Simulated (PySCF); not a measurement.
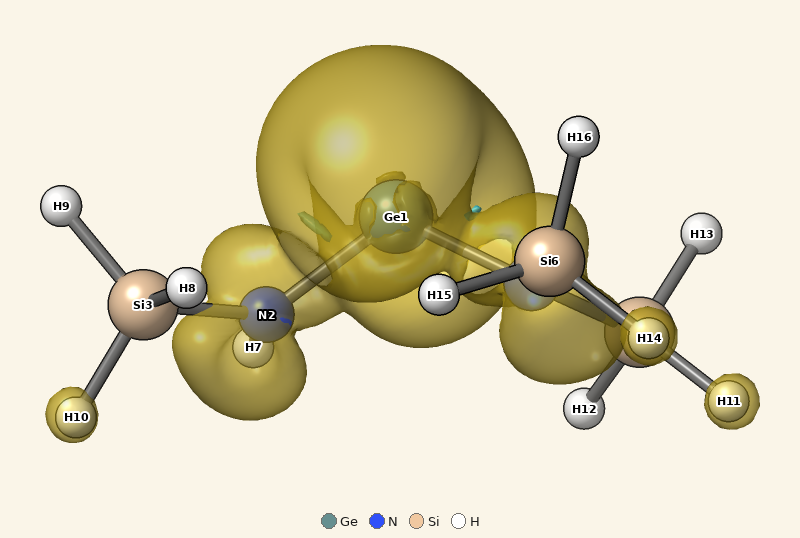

The picture shows: GeH$_{10}$N$_{2}$Si$_{3}$ (SMILES [SiH3][NH][Ge][N]([SiH3])[SiH3]) (triplet). Isosurfaces of the spin density (α minus β) at +0.015 (yellow) and −0.015 e/Å³ (cyan), seen from one side.

Geometry: PBE0-D3(BJ)/def2-SVP.

These are results of UKS B3LYP, IGLO-III on N Si, def2-TZVP-core on Ge, pcH-1 on H, non-relativistic, mean-field spin-orbit, GIAO (PySCF 2.14.0, density-fitted response routines), not measurements.

```xyz
16

Ge   -1.2162   -0.3740   -0.1867
N    -0.5406   -1.8265    0.7450
Si   -0.5240   -1.9242    2.4960
N     0.0445    0.7803   -0.9577
Si    0.3783    0.5428   -2.6653
Si    0.4988    2.1788    0.0047
H    -0.5767   -2.7042    0.2291
H    -0.0904   -0.5988    3.0210
H    -1.8485   -2.2714    3.1020
H     0.4492   -2.9921    2.8831
H     1.5712    1.3705   -3.0240
H     0.6644   -0.9005   -2.9235
H    -0.7626    0.9541   -3.5411
H     1.6777    2.8254   -0.6504
H     0.8628    1.7397    1.3845
H    -0.5995    3.1888    0.1056
```

Q: Where is the unpaired spin?

A: The unpaired spin (2 electrons) lies mostly on Ge1 (about 1.3), N2 (about 0.2) and N4 (about 0.2), in electrons by Hirshfeld's partition.

Timing: the PySCF run behind this (16 atoms in its input) took 7 min on one thread of Arm Neoverse V2, with a peak memory of 2 GiB. The host was shared, so the time is rough.
